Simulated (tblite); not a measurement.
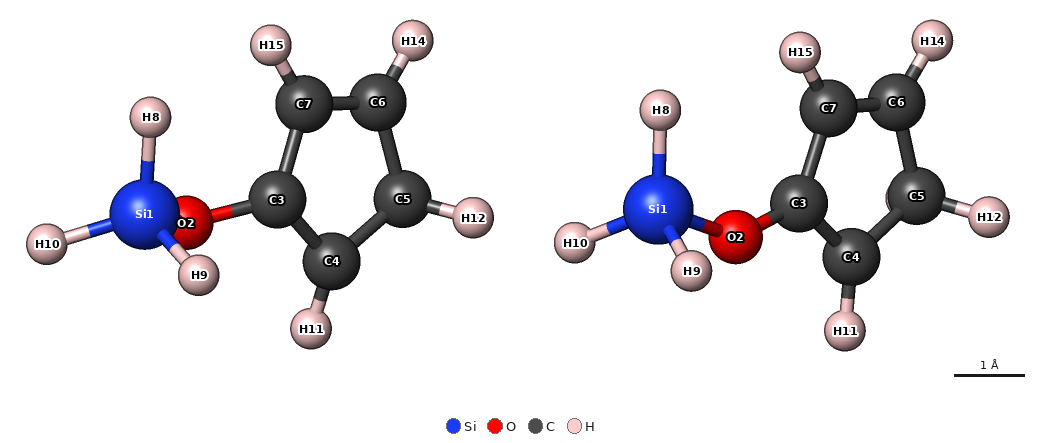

Two geometries of C₅H₈OSi (charge +1, multiplicity 2), drawn at one scale. One is the start of a relaxation, the other its converged end. Style: ball-and-stick. Shown from a free direction.

Level of theory: GFN2-xTB geometry optimisation, gas phase (tblite 0.8.0). 

Which of the two is the end point?

The right one is the relaxed one. The atom that moves furthest after the best rigid fit is the O atom (0.72 Å). Largest moves by element: O 0.72 Å, H 0.56 Å, Si 0.19 Å, C 0.18 Å. Near-neighbour distances that change, for instance: C–O 1.368 → 1.291 Å, C–C 1.454 → 1.405 Å, C–C 1.509 → 1.468 Å, H–Si 1.487 → 1.463 Å. Bond angles that change, for instance: Si–O–C 117.6° → 143.6°, O–Si–H 110.3° → 98.4°, O–Si–H 109.2° → 98.5°. Among other motions, torsion angles change about O–Si by about 60°. Over 68 geometry steps the energy falls by 105.2 kJ/mol. The run took 0.46 s on 1 thread of Arm Neoverse V1, on a shared host.
